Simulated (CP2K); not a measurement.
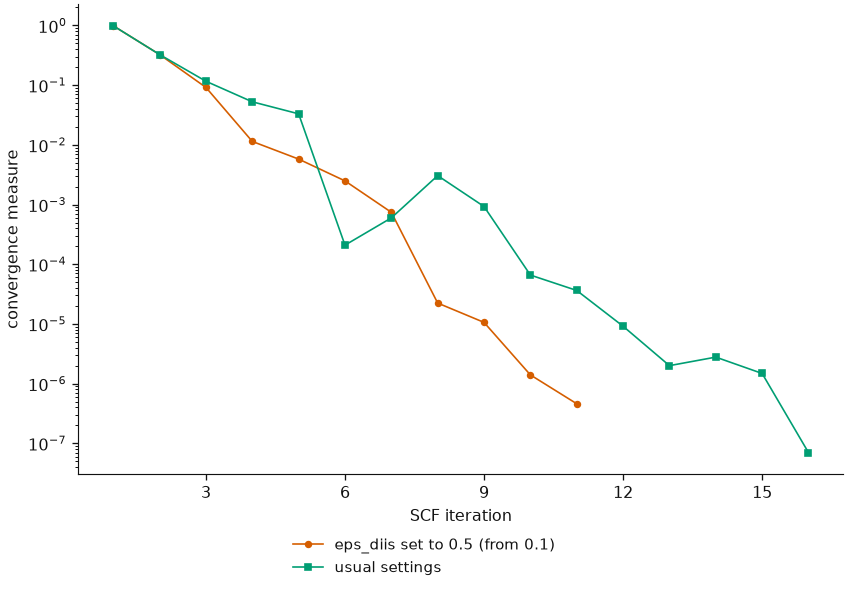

Two SCF runs that differ in one setting.
The run: C$_{3}$H$_{7}$N (SMILES C=NCC), by RKS GFN1-xTB (CP2K 2026.2).

> Which runs converged, and in how many iterations?

“eps_diis set to 0.5 (from 0.1)” converged in 11 iterations. “usual settings” converged in 16 iterations. CP2K mixes the density linearly, with weight alpha, until the error falls below EPS_DIIS, and only then turns to DIIS. That happens at step 5 with the usual settings and at step 3 in the changed run. Both end at the same energy within 1 meV.

Of two timed runs behind this (inputs of 11 atoms), the shorter needed 0.99 s of wall time and the longer 1 s, on one thread of Intel Xeon 6975P-C (Granite Rapids). The hosts were shared with other jobs, which can slow a run.
